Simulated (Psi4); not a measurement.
**Run report: C2H3P, excited-state calculation**

System: C2H3P (1-phosphapropyne), SMILES CC#P.
Method: TDDFT (EDF1)/6-31G*, RKS (Psi4 1.11).

The geometry comes from this level: GFN2-xTB.

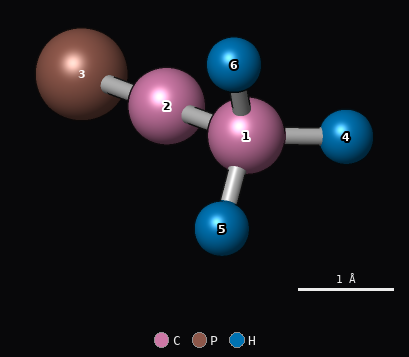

Fig. 1: The input geometry (ball-and-stick view, seen at a tilt; atoms are numbered from 1 in the order of the input). Bond lengths as drawn: C–C 1.44 Å, C–H 1.09 Å and C–P 1.55 Å.

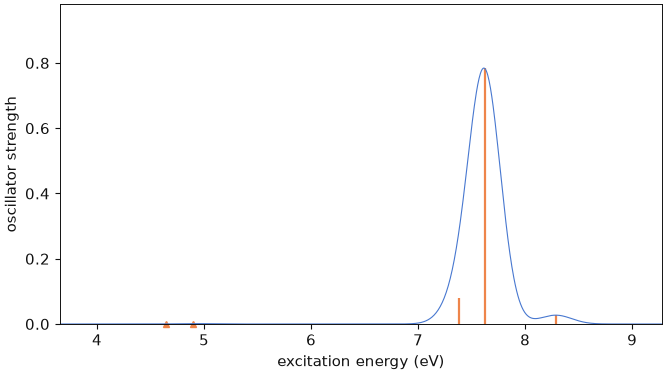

Fig. 2: Computed excitations as sticks (degenerate states added up, dark ones marked on the axis), with a Gaussian envelope of 0.35 eV full width at half maximum, scaled to the tallest. Of the 8 states the lowest lies at 4.64 eV (f = 0.000); the strongest line is at 7.62 eV, or 163 nm (f = 0.784).

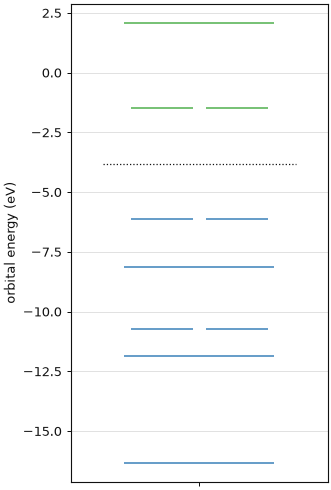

Fig. 3: Orbital energies near the frontier; the dotted line parts filled from empty levels, and levels within 0.02 eV of each other stand side by side. Highest filled −6.13 eV, lowest empty −1.48 eV, 4.65 eV apart.

The input and output of the run follow.

Input (run.py):
```python
import psi4

psi4.set_memory(1600000000)
psi4.set_num_threads(1)
psi4.set_output_file('run.log', False)

mol = psi4.geometry("""
0 1
C     -0.307070     0.378420    -0.252970
C      0.501330    -0.611540     0.412090
P      1.366720    -1.683000     1.126570
H     -1.115860    -0.102770    -0.806950
H      0.299170     0.955060    -0.954190
H     -0.744280     1.063820     0.475440
units angstrom
symmetry c1
""")

psi4.set_options(dict(basis='6-31G*', reference='rks', tdscf_states=8, tdscf_tda=False))

energy_value = psi4.energy('TD-EDF1')
print(f'TD-EDF1 energy: {energy_value:.10f} Eh')
```

Command:
```bash
python run.py
```

Output:
```
h
    h
    h

    -----------------------------------------------------------------------

    Memory:     1.5 GiB
    Threads:    1
                ecpint, einsums, f̶o̶r̶t̶e̶, gauxc, gcp, g̶d̶m̶a̶, geometric, g̶p̶u̶_̶d̶f̶c̶c̶,
                i̶n̶t̶e̶g̶r̶a̶t̶o̶r̶x̶x̶, i̶p̶i̶, libefp, m̶d̶i̶, m̶p̶2̶d̶, m̶r̶c̶c̶, ooo,
                o̶p̶e̶n̶f̶e̶r̶m̶i̶o̶n̶p̶s̶i̶4̶, pcmsolver, p̶s̶i̶4̶f̶o̶c̶k̶c̶i̶, p̶s̶i̶x̶a̶s̶,
                p̶y̶e̶i̶n̶s̶u̶m̶s̶, r̶e̶s̶p̶, s̶i̶m̶i̶n̶t̶, s̶n̶s̶m̶p̶2̶,
                v̶2̶r̶d̶m̶_̶c̶a̶s̶s̶c̶f̶

   => Loading Basis Set <=

    Name: 6-31G*
    Role: ORBITAL
    Keyword: BASIS

         ---------------------------------------------------------
                                   SCF
                              RKS Reference
                        1 Threads,   1525 MiB Core
         ---------------------------------------------------------

  ==> Geometry <==

    Molecular point group: c1
    Full point group: C1

    Geometry (in Angstrom), charge = 0, multiplicity = 1:

       Center              X                  Y                   Z               Mass
    ------------   -----------------  -----------------  -----------------  -----------------
         C           -1.050043243488     1.292173490256    -0.865202447425    12.000000000000
         C           -0.241643243488     0.302213490256    -0.200142447425    12.000000000000
         P            0.623746756512    -0.769246509744     0.514337552575    30.973761998420
         H           -1.858833243488     0.810983490256    -1.419182447425     1.007825032230
         H           -0.443803243488     1.868813490256    -1.566422447425     1.007825032230
         H           -1.487253243488     1.977573490256    -0.136792447425     1.007825032230

  Running in c1 symmetry.

  Rotational constants: A =      5.32057  B =      0.16846  C =      0.16845 [cm^-1]
  Rotational constants: A = 159506.76489  B =   5050.15569  C =   5050.11854 [MHz]
  Nuclear repulsion =   80.771875287102290

  Charge       = 0
  Multiplicity = 1
  Electrons    = 30
  Nalpha       = 15
  Nbeta        = 15

  ==> Algorithm <==

  SCF Algorithm Type is DF.
  DIIS enabled.
  MOM disabled.
  Fractional occupation disabled.
  Guess Type is SAD.
  Energy threshold   = 1.00e-06
  Density threshold  = 1.00e-06
  Integral threshold = 1.00e-12

  ==> Primary Basis <==

  Basis Set: 6-31G*
    Blend: 6-31G*
    Number of shells: 26
    Number of basis functions: 55
    Number of Cartesian functions: 55
    Spherical Harmonics?: false
    Max angular momentum: 2

  ==> DFT Potential <==

   => LibXC <=

    Version 7.1.2

   => Composite Functional: EDF1 <=

    EDF1 GGA Exchange-Correlation Functional

    Deriv               =              1
    GGA                 =           TRUE
    Meta                =          FALSE

    Exchange Hybrid     =          FALSE
    MP2 Hybrid          =          FALSE

   => Exchange Functionals <=

    -0.9228   Slater exchange
    10.4017         Becke 88
    -8.4479         Becke 88

   => Correlation Functionals <=

    1.0000   Lee, Yang & Parr

   => LibXC Density Thresholds  <==

    XC_GGA_XC_EDF1:  1.00E-15

   => Molecular Quadrature <=

    Radial Scheme          =       TREUTLER
    Pruning Scheme         =           NONE
    Nuclear Scheme         =       TREUTLER

    Blocking Scheme        =         OCTREE
    BS radius alpha        =              1
    Pruning alpha          =              1
    Radial Points          =             75
    Spherical Points       =            302
    Total Points           =         129189
    Total Blocks           =           1012
    Max Points             =            256
    Max Functions          =             54
    Weights Tolerance      =       1.00E-15

   => Loading Basis Set <=

    Name: (6-31G* AUX)
    Role: JKFIT
    Keyword: DF_BASIS_SCF

  ==> Integral Setup <==

  DFHelper Memory: AOs need 0.010 GiB; user supplied 0.935 GiB.
  SCF_SUBTYPE=INCORE selected. In-core MEM_DF algorithm will be used.
  Using in-core AOs.

  ==> MemDFJK: Density-Fitted J/K Matrices <==

    J tasked:                   Yes
    K tasked:                    No
    wK tasked:                   No
    Memory [MiB]:               957
    Algorithm:                 Core
    Schwarz Cutoff:           1E-12
    Mask sparsity (%):       0.5289
    Fitting Condition:        1E-10

   => Auxiliary Basis Set <=

  Basis Set: (6-31G* AUX)
    Blend: CC-PVDZ-JKFIT
    Number of shells: 111
    Number of basis functions: 367
    Number of Cartesian functions: 367
    Spherical Harmonics?: false
    Max angular momentum: 3

  Cached 100.0% of DFT collocation blocks in 0.183 [GiB].

  Minimum eigenvalue in the overlap matrix is 4.5147491433E-03.
  Reciprocal condition number of the overlap matrix is 7.1319390496E-04.
    Using symmetric orthogonalization.

  ==> Pre-Iterations <==

  SCF Guess: Superposition of Atomic Densities via on-the-fly atomic UHF (no occupation information).

   -------------------------
    Irrep   Nso     Nmo
   -------------------------
     A         55      55
   -------------------------
    Total      55      55
   -------------------------

  ==> Iterations <==

                           Total Energy        Delta E     RMS |[F,P]|

   @DF-RKS iter SAD:  -418.94555961509036   -4.18946e+02   0.00000e+00
   @DF-RKS iter   1:  -418.92674810849246    1.88115e-02   1.62292e-02 DIIS/ADIIS
   @DF-RKS iter   2:  -417.19123291189953    1.73552e+00   2.96343e-02 DIIS/ADIIS
   @DF-RKS iter   3:  -419.31889272655559   -2.12766e+00   5.00125e-03 DIIS/ADIIS
   @DF-RKS iter   4:  -419.31136759036326    7.52514e-03   5.60752e-03 DIIS/ADIIS
   @DF-RKS iter   5:  -419.37126583016851   -5.98982e-02   4.02989e-04 DIIS/ADIIS
   @DF-RKS iter   6:  -419.37158679280617   -3.20963e-04   1.47963e-04 DIIS/ADIIS
   @DF-RKS iter   7:  -419.37161414757196   -2.73548e-05   7.64199e-05 DIIS
   @DF-RKS iter   8:  -419.37162513876297   -1.09912e-05   1.35800e-05 DIIS
   @DF-RKS iter   9:  -419.37162552375264   -3.84990e-07   2.60175e-06 DIIS
   @DF-RKS iter  10:  -419.37162553550439   -1.17518e-08   4.74862e-07 DIIS
  Energy and wave function converged.

  ==> Post-Iterations <==

   Electrons on quadrature grid:
      Ntotal   =   29.9999987306 ; deviation = -1.269e-06

    Orbital Energies [Eh]
    ---------------------

    Doubly Occupied:

       1A    -76.323408     2A     -9.948331     3A     -9.941435
       4A     -6.312918     5A     -4.528876     6A     -4.528874
       7A     -4.526850     8A     -0.711526     9A     -0.599872
      10A     -0.435733    11A     -0.394588    12A     -0.394433
      13A     -0.299458    14A     -0.225224    15A     -0.225190

    Virtual:

      16A     -0.054567    17A     -0.054558    18A      0.076655
      19A      0.095352    20A      0.137243    21A      0.137376
      22A      0.182864    23A      0.269319    24A      0.301967
      25A      0.301991    26A      0.366275    27A      0.540266
      28A      0.540462    29A      0.590409    30A      0.592928
      31A      0.592976    32A      0.647166    33A      0.647171
      34A      0.749896    35A      0.750035    36A      0.814084
      37A      0.828079    38A      0.828555    39A      0.883932
      40A      0.979603    41A      1.163031    42A      1.407889
      43A      1.466822    44A      1.467382    45A      1.630475
      46A      1.630894    47A      2.060800    48A      2.063874
      49A      2.064441    50A      2.295314    51A      2.295629
      52A      2.819158    53A      3.437992    54A      4.042280
      55A      4.347641

    Final Occupation by Irrep:
              A
    DOCC [    15 ]
    NA   [    15 ]
    NB   [    15 ]

  @DF-RKS Final Energy:  -419.37162553550439

   => Energetics <=

    Nuclear Repulsion Energy =             80.7718752871022900
    One-Electron Energy =                -736.4626133433965833
    Two-Electron Energy =                 271.5351292828930241
    DFT Exchange-Correlation Energy =     -35.2160167621030737
    Empirical Dispersion Energy =           0.0000000000000000
    VV10 Nonlocal Energy =                  0.0000000000000000
    Total Energy =                       -419.3716255355043927

Computation Completed

Properties will be evaluated at   0.000000,   0.000000,   0.000000 [a0]

Properties computed using the SCF density matrix

 Multipole Moments:

 ------------------------------------------------------------------------------------
     Multipole            Electronic (a.u.)      Nuclear  (a.u.)        Total (a.u.)
 ------------------------------------------------------------------------------------

 L = 1.  Multiply by 2.5417464519 to convert [e a0] to [Debye]
 Dipole X            :          3.6808951           -4.1267977           -0.4459026
 Dipole Y            :         -4.5283296            5.0739046            0.5455750
 Dipole Z            :          3.0335165           -3.4003797           -0.3668631
 Magnitude           :                                                    0.7943990

 ------------------------------------------------------------------------------------

	total time  =          7 seconds =       0.12 minutes

******************************************************************************************
**********                               WARNING                                **********
**********       The names of excited state variables changed between 1.5       **********
**********     and 1.6. For a quick solution, remove the symmetry specifier     **********
**********   from the variable name. For full details, see 'Notes on Psivars'   **********
**********                        in the documentation.                         **********
******************************************************************************************

         ---------------------------------------------------------
                         TDSCF excitation energies
         ---------------------------------------------------------

  ==> Options <==

     Residual threshold  : 1.0000e-04
     Initial guess       : denominators
     Reference           : RHF
     Solver type         : RPA (Hamiltonian)

  ==> Requested Excitations <==

      8 singlet states with A symmetry

  ==> Seeking the lowest 8 singlet states with A symmetry

                        Generalized Hamiltonian Solver

  ==> Options <==

    Max number of iterations        = 60
    Eigenvector tolerance           = 1.0000e-04
    Max number of expansion vectors = 1600

  => Iterations <=
                              Max[D[value]]     Max[|R|]   # vectors
  HamiltonianSolver iter   1:   3.06940e-01  2.41022e-01     32
  HamiltonianSolver iter   2:   2.32671e-02  1.00591e-01     40
  HamiltonianSolver iter   3:   2.04491e-03  3.02794e-02     54
  HamiltonianSolver iter   4:   1.55440e-04  1.01106e-02     68
  HamiltonianSolver iter   5:   9.43824e-06  2.93702e-03     82
  HamiltonianSolver iter   6:   4.93072e-07  6.73632e-04     92
  HamiltonianSolver iter   7:   2.98408e-08  1.87958e-04     96
  HamiltonianSolver iter   8:   2.54556e-09  9.32477e-05     98      Converged

******************************************************************************************
**********                               WARNING                                **********
**********  Length-gauge rotatory strengths are **NOT** gauge-origin invariant  **********
******************************************************************************************

                                    Excitation Energy         Total Energy        Oscillator Strength             Rotatory Strength
     #   Sym: GS->ES (Trans)        au              eV              au          au (length)    au (velocity)    au (length)    au (velocity)
    ---- -------------------- --------------- --------------- --------------- --------------- --------------- --------------- ---------------
     1        A->A (1 A)       0.17064         4.64344        -419.20098       0.0000          0.0000         -0.0000         -0.0000
     2        A->A (1 A)       0.17981         4.89280        -419.19182       0.0006          0.0009          0.0000          0.0000
     3        A->A (1 A)       0.17981         4.89299        -419.19181       0.0006          0.0009         -0.0000         -0.0000
     4        A->A (1 A)       0.27129         7.38210        -419.10034       0.0394          0.0461         -0.0000         -0.0000
     5        A->A (1 A)       0.27131         7.38266        -419.10032       0.0391          0.0459          0.0000          0.0000
     6        A->A (1 A)       0.28008         7.62128        -419.09155       0.7843          0.7072         -0.0000         -0.0000
     7        A->A (1 A)       0.30452         8.28640        -419.06711       0.0139          0.0192          0.0001          0.0001
     8        A->A (1 A)       0.30456         8.28741        -419.06707       0.0139          0.0192         -0.0001         -0.0001

Contributing excitations and de-excitations
Only contributions with abs(coeff) > 1.00e-01 will be printed:

Excited State    1 (1 A):   0.17064 au   267.01 nm f = 0.0000
  Sums of squares: Xssq =  1.000000e+00; Yssq =  1.441462e-08; Xssq - Yssq =  1.000000e+00
     14a  ->  16a    -0.600547 (36.066%)
     14a  ->  17a    -0.371237 (13.782%)
     15a  ->  16a    -0.372968 (13.911%)
     15a  ->  17a     0.602014 (36.242%)

Excited State    2 (1 A):   0.17981 au   253.40 nm f = 0.0006
  Sums of squares: Xssq =  1.000951e+00; Yssq =  9.509784e-04; Xssq - Yssq =  1.000000e+00
     14a  ->  16a    -0.653062 (42.649%)
     14a  ->  17a    -0.273873 ( 7.501%)
     15a  ->  16a     0.272823 ( 7.443%)
     15a  ->  17a    -0.651331 (42.423%)

Excited State    3 (1 A):   0.17981 au   253.39 nm f = 0.0006
  Sums of squares: Xssq =  1.000952e+00; Yssq =  9.518738e-04; Xssq - Yssq =  1.000000e+00
     14a  ->  16a    -0.272812 ( 7.443%)
     14a  ->  17a     0.652306 (42.550%)
     15a  ->  16a    -0.652091 (42.522%)
     15a  ->  17a    -0.273888 ( 7.501%)

Excited State    4 (1 A):   0.27129 au   167.95 nm f = 0.0394
  Sums of squares: Xssq =  1.004667e+00; Yssq =  4.667430e-03; Xssq - Yssq =  1.000000e+00
     10a  ->  16a     0.109526 ( 1.200%)
     13a  ->  16a    -0.918861 (84.431%)
     13a  ->  17a    -0.315419 ( 9.949%)
     15a  ->  18a     0.147243 ( 2.168%)
     15a  ->  19a    -0.120656 ( 1.456%)

Excited State    5 (1 A):   0.27131 au   167.94 nm f = 0.0391
  Sums of squares: Xssq =  1.004647e+00; Yssq =  4.647036e-03; Xssq - Yssq =  1.000000e+00
     10a  ->  17a     0.109605 ( 1.201%)
     13a  ->  16a     0.315672 ( 9.965%)
     13a  ->  17a    -0.919018 (84.459%)
     14a  ->  18a     0.147211 ( 2.167%)
     14a  ->  19a    -0.120620 ( 1.455%)

Excited State    6 (1 A):   0.28008 au   162.68 nm f = 0.7843
  Sums of squares: Xssq =  1.060899e+00; Yssq =  6.089920e-02; Xssq - Yssq =  1.000000e+00
     11a  ->  17a     0.109799 ( 1.206%)
     12a  ->  16a     0.109495 ( 1.199%)
     13a  ->  19a    -0.243800 ( 5.944%)
     14a  ->  16a    -0.353954 (12.528%)
     14a  ->  17a     0.571933 (32.711%)
     14a  ->  21a    -0.102530 ( 1.051%)
     15a  ->  16a     0.571857 (32.702%)
     15a  ->  17a     0.353881 (12.523%)
     15a  ->  20a    -0.102759 ( 1.056%)
     14a  <-  17a    -0.138827 ( 1.927%)
     15a  <-  16a    -0.138877 ( 1.929%)

Excited State    7 (1 A):   0.30452 au   149.62 nm f = 0.0139
  Sums of squares: Xssq =  1.000474e+00; Yssq =  4.740149e-04; Xssq - Yssq =  1.000000e+00
     13a  ->  16a     0.107131 ( 1.148%)
     15a  ->  18a     0.977654 (95.581%)
     15a  ->  19a     0.150033 ( 2.251%)

Excited State    8 (1 A):   0.30456 au   149.61 nm f = 0.0139
  Sums of squares: Xssq =  1.000474e+00; Yssq =  4.738940e-04; Xssq - Yssq =  1.000000e+00
     13a  ->  17a     0.107171 ( 1.149%)
     14a  ->  18a     0.977677 (95.585%)
     14a  ->  19a     0.149919 ( 2.248%)

******************************************************************************************
**********                               WARNING                                **********
**********       The names of excited state variables changed between 1.5       **********
**********     and 1.6. For a quick solution, remove the symmetry specifier     **********
**********   from the variable name. For full details, see 'Notes on Psivars'   **********
**********                        in the documentation.                         **********
******************************************************************************************
```

Standard output:
```
TD-EDF1 energy: -419.3716255355 Eh
```

Results in brief:

```json
{"quantity": "outcome", "value": "converged"}
{"quantity": "total energy", "value": "−419.371626 hartree"}
{"quantity": "basis functions", "value": "55"}
{"quantity": "HOMO", "value": "−6.13 eV"}
{"quantity": "LUMO", "value": "−1.48 eV"}
{"quantity": "dipole moment", "value": "2.02 D"}
{"quantity": "lowest excitation", "value": "4.64 eV"}
{"quantity": "hardware", "value": "1 thread of Intel Xeon @ 2.50GHz (Skylake/Cascade Lake), 64 GiB of memory available, shared host"}
{"quantity": "wall time", "value": "37 s"}
{"quantity": "peak memory", "value": "0.42 GiB"}
```
